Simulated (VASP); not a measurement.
## Geometry relaxation of Sb2Te3O2 (part 1 of 5)

- system: Sb2Te3O2 (R3m, 7 atoms in the cell)
- method: Kohn-Sham DFT of a periodic cell, PBE, VASP PAW PBE potentials, recommended, no spin polarisation (VASP 6.6.1)

The structure was built on a prototype by a generator; it need not be a known phase. The run did not end well.

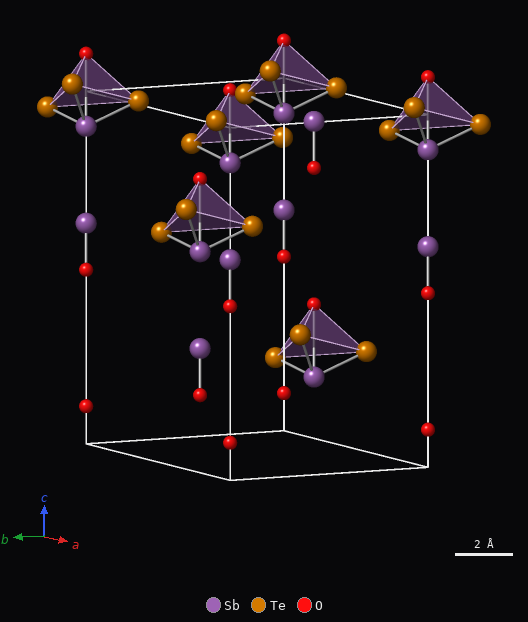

Figure 1. The input geometry (polyhedral view of the cell 3 times as large as that of the calculation, set on its symmetry axes, seen at an oblique angle; polyhedra are completed across the faces of the cell).

INCAR:
```
  ALGO = Fast
  EDIFF = 1E-4
  EDIFFG = -0.08
  ENCUT = 520
  GGA = PE
  IBRION = 2
  ISIF = 3
  ISMEAR = 0
  LASPH = T
  LCHARG = F
  LREAL = F
  LWAVE = F
  NELM = 60
  NSW = 24
  PREC = Normal
  SIGMA = 0.15
```

KPOINTS:
```
k-points
0
Gamma
  3 3 3
```

POSCAR:
```
Sb2Te3O2
1.0
    3.6147921000      2.0870011900      4.2899804800
   -3.6147921000      2.0870011900      4.2899804800
    0.0000000000     -4.1740023800      4.2899804800
Sb Te O
2 3 2
Direct
    0.9004744800      0.9004744800      0.9004744800
    0.6256186400      0.6256186400      0.6256186400
    0.1361517300      0.6763581800      0.1361517300
    0.1361517300      0.1361517300      0.6763581800
    0.6763581800      0.1361517300      0.1361517300
    0.4935781800      0.4935781800      0.4935781800
    0.1065221300      0.1065221300      0.1065221300
```

Launch command:
```bash
cat potpaw_PBE.64/Sb/POTCAR potpaw_PBE.64/Te/POTCAR potpaw_PBE.64/O/POTCAR > POTCAR
mpirun -np 1 vasp_std > vasp.out
```

OSZICAR:
```
N       E                     dE             d eps       ncg     rms          rms(c)
DAV:   1     0.284392389302E+03    0.28439E+03   -0.15817E+04   288   0.137E+03
DAV:   2     0.128852456181E+02   -0.27151E+03   -0.26783E+03   360   0.248E+02
DAV:   3    -0.210821808465E+02   -0.33967E+02   -0.33387E+02   400   0.961E+01
DAV:   4    -0.220174655381E+02   -0.93528E+00   -0.93351E+00   328   0.179E+01
DAV:   5    -0.220371116571E+02   -0.19646E-01   -0.19642E-01   400   0.267E+00    0.246E+01
RMM:   6    -0.201581231264E+02    0.18790E+01   -0.26380E+01   290   0.235E+01    0.221E+01
RMM:   7    -0.174974428516E+02    0.26607E+01   -0.10277E+01   288   0.166E+01    0.126E+01
RMM:   8    -0.166039265143E+02    0.89352E+00   -0.82250E-01   288   0.570E+00    0.735E+00
RMM:   9    -0.165047526177E+02    0.99174E-01   -0.74081E-01   303   0.396E+00    0.300E+00
RMM:  10    -0.164218517689E+02    0.82901E-01   -0.25216E-01   288   0.249E+00    0.100E+00
RMM:  11    -0.164115427671E+02    0.10309E-01   -0.28539E-02   307   0.860E-01    0.444E-01
RMM:  12    -0.164108330919E+02    0.70968E-03   -0.81021E-03   301   0.431E-01    0.160E-01
RMM:  13    -0.164110294915E+02   -0.19640E-03   -0.22987E-03   324   0.209E-01    0.488E-02
RMM:  14    -0.164110127466E+02    0.16745E-04   -0.43546E-04   210   0.979E-02
   1 F= -.16411013E+02 E0= -.16394943E+02  d E =-.164110E+02
       N       E                     dE             d eps       ncg     rms          rms(c)
DAV:   1    -0.500313440149E+02   -0.33620E+02   -0.18600E+03   336   0.218E+02    0.135E+02
RMM:   2    -0.276904564115E+02    0.22341E+02   -0.21015E+02   319   0.705E+01    0.302E+01
RMM:   3    -0.439825993299E+02   -0.16292E+02   -0.83378E+01   308   0.451E+01    0.580E+01
RMM:   4    -0.260731872448E+02    0.17909E+02   -0.23181E+01   371   0.208E+01    0.547E+01
RMM:   5    -0.323034084719E+02   -0.62302E+01   -0.21857E+01   420   0.150E+01    0.430E+01
RMM:   6    -0.227134726212E+02    0.95899E+01   -0.11020E+01   329   0.123E+01    0.279E+01
RMM:   7    -0.267745559134E+02   -0.40611E+01   -0.28651E+01   384   0.181E+01    0.239E+01
RMM:   8    -0.250883075208E+02    0.16862E+01   -0.27200E+00   334   0.634E+00    0.191E+01
RMM:   9    -0.200438188337E+02    0.50445E+01   -0.86494E+00   411   0.904E+00    0.140E+01
RMM:  10    -0.174902668662E+02    0.25536E+01   -0.24038E+00   337   0.481E+00    0.100E+01
RMM:  11    -0.175618361545E+02   -0.71569E-01   -0.10069E+00   425   0.199E+00    0.989E+00
RMM:  12    -0.185926852951E+02   -0.10308E+01   -0.38567E-01   337   0.162E+00    0.117E+01
RMM:  13    -0.168173867978E+02    0.17753E+01   -0.17173E+00   455   0.358E+00    0.112E+01
RMM:  14    -0.170800068333E+02   -0.26262E+00   -0.13235E+00   437   0.206E+00    0.128E+01
RMM:  15    -0.169964825940E+02    0.83524E-01   -0.39793E-01   434   0.102E+00    0.112E+01
RMM:  16    -0.169238463030E+02    0.72636E-01   -0.19527E-01   400   0.848E-01    0.968E+00
RMM:  17    -0.202193177269E+02   -0.32955E+01   -0.15955E+00   534   0.332E+00    0.264E+01
RMM:  18    -0.210101917137E+02   -0.79087E+00   -0.66977E-01   444   0.144E+00    0.272E+01
RMM:  19    -0.212954481675E+02   -0.28526E+00   -0.17165E-01   388   0.135E+00    0.270E+01
RMM:  20    -0.220617068591E+02   -0.76626E+00   -0.32902E+00   522   0.488E+00    0.274E+01
RMM:  21    -0.220838500036E+02   -0.22143E-01   -0.50758E-01   439   0.103E+00    0.276E+01
RMM:  22    -0.233349933204E+02   -0.12511E+01   -0.15050E-01   405   0.956E-01    0.289E+01
RMM:  23    -0.184329873070E+02    0.49020E+01   -0.14197E+00   513   0.355E+00    0.140E+01
RMM:  24    -0.184319193767E+02    0.10679E-02   -0.35806E-01   395   0.971E-01    0.131E+01
RMM:  25    -0.205590453696E+02   -0.21271E+01   -0.62360E-01   505   0.184E+00    0.242E+01
RMM:  26    -0.192000517659E+02    0.13590E+01   -0.33032E-01   511   0.227E+00    0.177E+01
RMM:  27    -0.192581516895E+02   -0.58100E-01   -0.22831E+00   516   0.309E+00    0.121E+01
RMM:  28    -0.195590776266E+02   -0.30093E+00   -0.12085E+00   471   0.148E+00    0.125E+01
RMM:  29    -0.198686829084E+02   -0.30961E+00   -0.18078E-01   432   0.772E-01    0.130E+01
RMM:  30    -0.196484117275E+02    0.22027E+00   -0.61121E-02   392   0.559E-01    0.127E+01
RMM:  31    -0.193588852633E+02    0.28953E+00   -0.13973E-01   457   0.928E-01    0.124E+01
RMM:  32    -0.185936290451E+02    0.76526E+00   -0.92293E-01   519   0.204E+00    0.114E+01
RMM:  33    -0.186340083898E+02   -0.40379E-01   -0.25278E+00   529   0.269E+00    0.112E+01
RMM:  34    -0.182816301742E+02    0.35238E+00   -0.37781E+00   528   0.303E+00    0.102E+01
RMM:  35    -0.182972992970E+02   -0.15669E-01   -0.22033E-01   438   0.819E-01    0.102E+01
RMM:  36    -0.182719772786E+02    0.25322E-01   -0.19022E-01   461   0.936E-01    0.103E+01
RMM:  37    -0.180844490902E+02    0.18753E+00   -0.13744E-01   474   0.104E+00    0.967E+00
RMM:  38    -0.186852217192E+02   -0.60077E+00   -0.50742E+00   546   0.414E+00    0.999E+00
RMM:  39    -0.186971127878E+02   -0.11891E-01   -0.30449E-01   489   0.119E+00    0.102E+01
RMM:  40    -0.183717193521E+02    0.32539E+00   -0.17468E-01   490   0.956E-01    0.966E+00
RMM:  41    -0.174932551796E+02    0.87846E+00   -0.47710E-01   527   0.159E+00    0.798E+00
RMM:  42    -0.172306493542E+02    0.26261E+00   -0.23987E-01   471   0.788E-01    0.708E+00
RMM:  43    -0.168069779044E+02    0.42367E+00   -0.16142E-01   480   0.903E-01    0.489E+00
RMM:  44    -0.166334571733E+02    0.17352E+00   -0.18035E-01   466   0.747E-01    0.261E+00
RMM:  45    -0.165991683686E+02    0.34289E-01   -0.10665E-01   450   0.578E-01    0.179E+00
RMM:  46    -0.165832062619E+02    0.15962E-01   -0.77152E-02   448   0.454E-01    0.152E+00
RMM:  47    -0.165712996919E+02    0.11907E-01   -0.63345E-02   445   0.422E-01    0.966E-01
RMM:  48    -0.165716553936E+02   -0.35570E-03   -0.38051E-02   442   0.390E-01    0.130E+00
RMM:  49    -0.165761506048E+02   -0.44952E-02   -0.23781E-02   432   0.397E-01    0.195E+00
RMM:  50    -0.165729001264E+02    0.32505E-02   -0.16402E-02   403   0.406E-01    0.148E+00
RMM:  51    -0.165676295653E+02    0.52706E-02   -0.12951E-02   409   0.317E-01    0.823E-01
RMM:  52    -0.165658089997E+02    0.18206E-02   -0.13800E-03   341   0.181E-01    0.625E-01
RMM:  53    -0.165658496966E+02   -0.40697E-04    0.23910E-03   304   0.110E-01    0.629E-01
RMM:  54    -0.165640199032E+02    0.18298E-02    0.53925E-03   250   0.825E-02    0.600E-01
RMM:  55    -0.165634277130E+02    0.59219E-03    0.34803E-03   268   0.826E-02    0.646E-01
RMM:  56    -0.165629147106E+02    0.51300E-03    0.27596E-03   238   0.732E-02    0.610E-01
RMM:  57    -0.165617828115E+02    0.11319E-02    0.40520E-03   216   0.701E-02    0.595E-01
RMM:  58    -0.165595737964E+02    0.22090E-02    0.36168E-03   357   0.116E-01    0.859E-01
RMM:  59    -0.165584775531E+02    0.10962E-02    0.13652E-03   296   0.760E-02    0.837E-01
RMM:  60    -0.165569721685E+02    0.15054E-02    0.69010E-04   281   0.805E-02
   2 F= -.16556972E+02 E0= -.16462753E+02  d E =-.145959E+00
       N       E                     dE             d eps       ncg     rms          rms(c)
DAV:   1    -0.179574980566E+02   -0.13990E+01   -0.31055E+01   288   0.294E+01    0.127E+01
RMM:   2    -0.291176314883E+02   -0.11160E+02   -0.46913E+01   302   0.200E+01    0.181E+01
RMM:   3    -0.199844035287E+02    0.91332E+01   -0.66800E+00   290   0.104E+01    0.120E+01
RMM:   4    -0.193078215264E+02    0.67658E+00   -0.11447E+00   335   0.434E+00    0.107E+01
RMM:   5    -0.176958379117E+02    0.16120E+01   -0.13515E+00   325   0.380E+00    0.736E+00
RMM:   6    -0.178431804204E+02   -0.14734E+00   -0.31873E-01   301   0.262E+00    0.855E+00
RMM:   7    -0.195777408113E+02   -0.17346E+01   -0.82885E-01   402   0.266E+00    0.227E+01
RMM:   8    -0.175736838256E+02    0.20041E+01   -0.34096E-01   347   0.137E+00    0.144E+01
RMM:   9    -0.170320023124E+02    0.54168E+00   -0.17054E-01   362   0.828E-01    0.313E+00
RMM:  10    -0.171604859341E+02   -0.12848E+00   -0.93838E-02   355   0.108E+00    0.401E+00
RMM:  11    -0.170828273103E+02    0.77659E-01   -0.12366E-02   344   0.470E-01    0.285E+00
RMM:  12    -0.170503535104E+02    0.32474E-01   -0.95749E-02   388   0.719E-01    0.261E+00
RMM:  13    -0.170626395391E+02   -0.12286E-01   -0.24273E-02   359   0.527E-01    0.215E+00
RMM:  14    -0.170270007541E+02    0.35639E-01   -0.72161E-03   347   0.342E-01    0.323E-01
RMM:  15    -0.170289322518E+02   -0.19315E-02   -0.15119E-02   379   0.198E-01    0.619E-01
RMM:  16    -0.170276318592E+02    0.13004E-02    0.18469E-03   313   0.117E-01    0.363E-01
RMM:  17    -0.170273115890E+02    0.32027E-03    0.72422E-04   283   0.116E-01    0.434E-01
RMM:  18    -0.170287362580E+02   -0.14247E-02    0.55045E-04   334   0.138E-01    0.832E-01
RMM:  19    -0.170257172777E+02    0.30190E-02    0.17121E-03   269   0.124E-01    0.163E-01
RMM:  20    -0.170256707791E+02    0.46499E-04    0.26440E-03   197   0.734E-02    0.201E-01
RMM:  21    -0.170253582375E+02    0.31254E-03    0.29883E-03   183   0.514E-02    0.175E-01
RMM:  22    -0.170250185801E+02    0.33966E-03    0.25415E-03   176   0.430E-02    0.847E-02
RMM:  23    -0.170247291946E+02    0.28939E-03    0.31187E-03   134   0.368E-02    0.981E-02
RMM:  24    -0.170244558458E+02    0.27335E-03    0.24224E-03   141   0.355E-02    0.542E-02
RMM:  25    -0.170241546515E+02    0.30119E-03    0.28765E-03    99   0.319E-02    0.217E-02
RMM:  26    -0.170239299668E+02    0.22468E-03    0.21871E-03    90   0.319E-02    0.809E-03
RMM:  27    -0.170236989378E+02    0.23103E-03    0.22766E-03    82   0.306E-02    0.131E-02
RMM:  28    -0.170234684364E+02    0.23050E-03    0.22603E-03    81   0.300E-02    0.987E-03
RMM:  29    -0.170232251625E+02    0.24327E-03    0.24056E-03    73   0.294E-02    0.195E-02
RMM:  30    -0.170230394171E+02    0.18575E-03    0.18053E-03    80   0.294E-02    0.119E-02
RMM:  31    -0.170228203295E+02    0.21909E-03    0.21478E-03    70   0.290E-02    0.787E-04
RMM:  32    -0.170226536200E+02    0.16671E-03    0.16308E-03    71   0.288E-02    0.134E-03
RMM:  33    -0.170224586637E+02    0.19496E-03    0.19166E-03    61   0.279E-02    0.199E-03
RMM:  34    -0.170223098465E+02    0.14882E-03    0.14573E-03    60   0.271E-02    0.667E-03
RMM:  35    -0.170221358393E+02    0.17401E-03    0.17083E-03    60   0.268E-02    0.642E-03
RMM:  36    -0.170220018384E+02    0.13400E-03    0.13084E-03    60   0.267E-02    0.755E-03
RMM:  37    -0.170218465791E+02    0.15526E-03    0.15223E-03    59   0.267E-02    0.686E-03
RMM:  38    -0.170217261796E+02    0.12040E-03    0.11743E-03    58   0.266E-02    0.649E-03
RMM:  39    -0.170215879751E+02    0.13820E-03    0.13540E-03    60   0.266E-02    0.626E-03
RMM:  40    -0.170214802822E+02    0.10769E-03    0.10498E-03    60   0.263E-02    0.656E-03
RMM:  41    -0.170213581861E+02    0.12210E-03    0.11961E-03    58   0.258E-02    0.635E-03
RMM:  42    -0.170212605148E+02    0.97671E-04    0.95075E-04    58   0.256E-02
   3 F= -.17021261E+02 E0= -.16942757E+02  d E =-.610248E+00
       N       E                     dE             d eps       ncg     rms          rms(c)
DAV:   1    -0.183419325775E+02   -0.13206E+01   -0.27076E+01   288   0.279E+01    0.111E+01
RMM:   2    -0.270462205757E+02   -0.87043E+01   -0.35584E+01   297   0.177E+01    0.165E+01
RMM:   3    -0.195999569761E+02    0.74463E+01   -0.56083E+00   294   0.993E+00    0.107E+01
RMM:   4    -0.191720743318E+02    0.42788E+00   -0.87474E-01   339   0.388E+00    0.961E+00
RMM:   5    -0.181079976590E+02    0.10641E+01   -0.84384E-01   333   0.294E+00    0.676E+00
RMM:   6    -0.183614178683E+02   -0.25342E+00   -0.52940E-01   317   0.343E+00    0.867E+00
RMM:   7    -0.200400053070E+02   -0.16786E+01   -0.84917E-01   386   0.268E+00    0.218E+01
RMM:   8    -0.182744744786E+02    0.17655E+01   -0.35515E-01   351   0.134E+00    0.148E+01
RMM:   9    -0.176603139778E+02    0.61416E+00   -0.18017E-01   357   0.793E-01    0.516E+00
RMM:  10    -0.176258223913E+02    0.34492E-01   -0.11327E-01   379   0.117E+00    0.229E+00
RMM:  11    -0.175960766604E+02    0.29746E-01   -0.25449E-02   352   0.584E-01    0.796E-01
RMM:  12    -0.176386398021E+02   -0.42563E-01   -0.53111E-02   361   0.472E-01    0.362E+00
RMM:  13    -0.175907063306E+02    0.47933E-01   -0.13640E-02   339   0.454E-01    0.440E-01
RMM:  14    -0.175891050364E+02    0.16013E-02   -0.48888E-03   333   0.376E-01    0.319E-01
RMM:  15    -0.176012287438E+02   -0.12124E-01   -0.56788E-03   336   0.206E-01    0.180E+00
RMM:  16    -0.175978959947E+02    0.33327E-02   -0.21460E-03   302   0.125E-01    0.164E+00
RMM:  17    -0.176073270029E+02   -0.94310E-02   -0.31864E-03   282   0.100E-01    0.228E+00
RMM:  18    -0.175921871814E+02    0.15140E-01    0.49829E-04   287   0.147E-01    0.128E+00
RMM:  19    -0.175891551726E+02    0.30320E-02   -0.18642E-04   272   0.118E-01    0.844E-01
RMM:  20    -0.175883018543E+02    0.85332E-03    0.45067E-04   239   0.847E-02    0.637E-01
RMM:  21    -0.175866532231E+02    0.16486E-02   -0.11353E-03   289   0.954E-02    0.779E-02
RMM:  22    -0.175873266493E+02   -0.67343E-03   -0.10148E-03   261   0.761E-02    0.335E-01
RMM:  23    -0.175871101453E+02    0.21650E-03    0.11070E-03   186   0.512E-02    0.297E-01
RMM:  24    -0.175868515331E+02    0.25861E-03    0.11789E-03   182   0.438E-02    0.260E-01
RMM:  25    -0.175863880800E+02    0.46345E-03    0.10344E-03   173   0.482E-02    0.485E-02
RMM:  26    -0.175862754010E+02    0.11268E-03    0.12306E-03   107   0.292E-02    0.603E-02
RMM:  27    -0.175861582714E+02    0.11713E-03    0.10916E-03    75   0.244E-02    0.540E-02
RMM:  28    -0.175860199022E+02    0.13837E-03    0.11973E-03    83   0.252E-02    0.457E-03
RMM:  29    -0.175859197659E+02    0.10014E-03    0.98046E-04    60   0.223E-02    0.935E-03
RMM:  30    -0.175858070922E+02    0.11267E-03    0.10976E-03    54   0.219E-02    0.507E-03
RMM:  31    -0.175857124597E+02    0.94633E-04    0.92109E-04    54   0.218E-02
   4 F= -.17585712E+02 E0= -.17521723E+02  d E =-.117470E+01
       N       E                     dE             d eps       ncg     rms          rms(c)
DAV:   1    -0.365817253376E+02   -0.18996E+02   -0.73859E+02   288   0.158E+02    0.508E+01
RMM:   2    -0.439816329308E+02   -0.73999E+01   -0.20248E+02   298   0.681E+01    0.184E+01
RMM:   3    -0.277635012201E+02    0.16218E+02   -0.15394E+01   298   0.208E+01    0.151E+01
RMM:   4    -0.282637339092E+02   -0.50023E+00   -0.11237E+01   308   0.135E+01    0.262E+01
RMM:   5    -0.238830131652E+02    0.43807E+01   -0.55849E+00   298   0.122E+01    0.103E+01
RMM:   6    -0.366256439674E+02   -0.12743E+02   -0.40438E+01   388   0.245E+01    0.217E+01
RMM:   7    -0.284878073229E+02    0.81378E+01   -0.48669E+00   304   0.981E+00    0.150E+01
RMM:   8    -0.230860131295E+02    0.54018E+01   -0.11968E+01   393   0.128E+01    0.370E+00
RMM:   9    -0.231035152094E+02   -0.17502E-01   -0.83806E-01   367   0.288E+00    0.370E+00
RMM:  10    -0.231732205853E+02   -0.69705E-01   -0.21189E-01   409   0.121E+00    0.456E+00
RMM:  11    -0.231245938664E+02    0.48627E-01   -0.14406E-01   345   0.105E+00    0.441E+00
RMM:  12    -0.230994226025E+02    0.25171E-01   -0.12995E-01   338   0.157E+00    0.365E+00
RMM:  13    -0.230946567975E+02    0.47658E-02   -0.71892E-02   338   0.100E+00    0.337E+00
RMM:  14    -0.230878938709E+02    0.67629E-02   -0.96779E-02   379   0.115E+00    0.329E+00
RMM:  15    -0.229629763989E+02    0.12492E+00   -0.64928E-02   355   0.801E-01    0.997E-01
RMM:  16    -0.229561852758E+02    0.67911E-02   -0.20181E-02   351   0.374E-01    0.414E-01
RMM:  17    -0.229591887953E+02   -0.30035E-02   -0.45183E-03   309   0.185E-01    0.677E-01
RMM:  18    -0.229575081532E+02    0.16806E-02   -0.69770E-03   319   0.233E-01    0.367E-01
RMM:  19    -0.229573348502E+02    0.17330E-03   -0.25220E-03   295   0.114E-01    0.257E-01
RMM:  20    -0.229574128068E+02   -0.77957E-04   -0.92239E-04   227   0.767E-02
   5 F= -.22957413E+02 E0= -.22926779E+02  d E =-.654640E+01
       N       E                     dE             d eps       ncg     rms          rms(c)
DAV:   1    -0.291993566851E+02   -0.62420E+01   -0.17728E+02   288   0.822E+01    0.204E+01
RMM:   2    -0.319838515207E+02   -0.27845E+01   -0.47578E+01   289   0.333E+01    0.134E+01
RMM:   3    -0.261775343285E+02    0.58063E+01   -0.61816E+00   288   0.129E+01    0.467E+00
RMM:   4    -0.258112172872E+02    0.36632E+00   -0.26706E+00   288   0.737E+00    0.426E+00
RMM:   5    -0.258863303920E+02   -0.75113E-01   -0.12700E+00   293   0.588E+00    0.393E+00
RMM:   6    -0.256881242490E+02    0.19821E+00   -0.62008E-01   298   0.331E+00    0.301E+00
RMM:   7    -0.256409718642E+02    0.47152E-01   -0.26357E-01   302   0.233E+00    0.188E+00
RMM:   8    -0.255971222042E+02    0.43850E-01   -0.55354E-02   332   0.901E-01    0.555E-01
RMM:   9    -0.255959505231E+02    0.11717E-02   -0.23871E-02   344   0.514E-01    0.128E-01
RMM:  10    -0.255962748059E+02   -0.32428E-03   -0.56068E-03   322   0.260E-01    0.121E-01
RMM:  11    -0.255963471949E+02   -0.72389E-04   -0.22507E-03   297   0.121E-01    0.405E-02
RMM:  12    -0.255963592574E+02   -0.12062E-04   -0.44799E-04   205   0.590E-02
   6 F= -.25596359E+02 E0= -.25579340E+02  d E =-.918535E+01
       N       E                     dE             d eps       ncg     rms          rms(c)
DAV:   1    -0.260727470122E+02   -0.47640E+00   -0.23991E+01   304   0.314E+01    0.757E+00
RMM:   2    -0.265122222277E+02   -0.43948E+00   -0.56174E+00   288   0.122E+01    0.666E+00
```

Timing: the PBE cell relaxation behind this (7 atoms in its input) lasted 7.4 min of wall time on one MPI rank of Intel Xeon Platinum 8488C (Sapphire Rapids). The host was shared with other jobs, which can slow a run.
